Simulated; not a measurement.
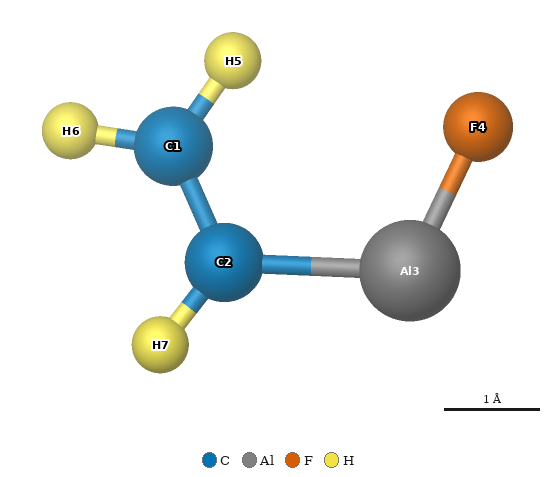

Figure 1. The input geometry (ball-and-stick view, seen on its broad side; atoms are numbered from 1 in the order of the input). Sticks mark near contacts. Bond lengths as drawn: Al–C 1.96 Å, Al–F 1.68 Å, C–C 1.35 Å and C–H 1.10 Å.

**Single-point calculation of C2H3AlF**

C2H3AlF, multiplicity 2, computed with B3LYP/def2-SVP, UKS.

The geometry was optimised with r2SCAN/def2-SVP.

Input
```yaml
crystal:
  periodic: [false, false, false]
  atoms:
    - {symbol: C, position_ang: [0.439072, 0.015044, 1.278683]}
    - {symbol: C, position_ang: [-0.259099, -0.615868, 0.315411]}
    - {symbol: Al, position_ang: [-0.297668, 0.244370, -1.447256]}
    - {symbol: F, position_ang: [0.573724, 1.678171, -1.478017]}
    - {symbol: H, position_ang: [0.959353, 0.962604, 1.084994]}
    - {symbol: H, position_ang: [0.526911, -0.378130, 2.302211]}
    - {symbol: H, position_ang: [-0.759693, -1.561393, 0.566274]}
basis:
  gaussian:
    orbitals: def2-SVP
magnetization:
  spin_polarized: true
  initial_magnetization: 1
hamiltonian:
  xc: {name: B3LYP}
```

Hardware: 1 thread of Arm Neoverse V1, 24 GiB of memory available, shared host.

Launch command:
```bash
dft run in.yaml --threads 1 --pin off --max-ram 3480MiB --events-out events.jsonl --progress --plain --runs-dir runs
```

Log
```
Functional definition: B3LYP
  name "B3LYP"
  parameter a0 = 0.2
  parameter ax = 0.72
  parameter ac = 0.81
  exchange = (1 - a0 - ax)*slater_x + ax*b88_x + a0*exact_x
  correlation = (1 - ac)*vwn_rpa_c + ac*lyp_c
736 factors; integrals over basis functions are off by at most 1.1e-3 eV
mean field evaluation 1: about -11411.7817 eV, gradient 5.2e1 eV
mean field evaluation 2: about -11285.6482 eV, gradient 1.3e2 eV
mean field evaluation 4: about -11430.1654 eV, gradient 1.7e1 eV
mean field evaluation 8: about -11431.5510 eV, gradient 8.9e-1 eV
mean field evaluation 16: about -11431.5563 eV, gradient 3.2e-3 eV
mean field -11431.55634548 eV, -420.1019471093 hartree, gradient 1.2e-5 eV, S^2 0.752393; 0 other end points of the search recorded, 0 dependent functions left out
reference -11431.55656688 eV, -420.1019552456 hartree; 19, 18 occupied and 56, 57 virtual orbitals, 736 factors
Total energy: -11431.55656688 eV, -420.1019552456 hartree
```

Key numbers

- outcome: converged
- total energy: −420.101955 hartree
- basis functions: 75
- ⟨S²⟩: 0.752
- SCF solution under orbital rotations: stable
- wall time: 4.5 s
- peak memory: 0.17 GiB
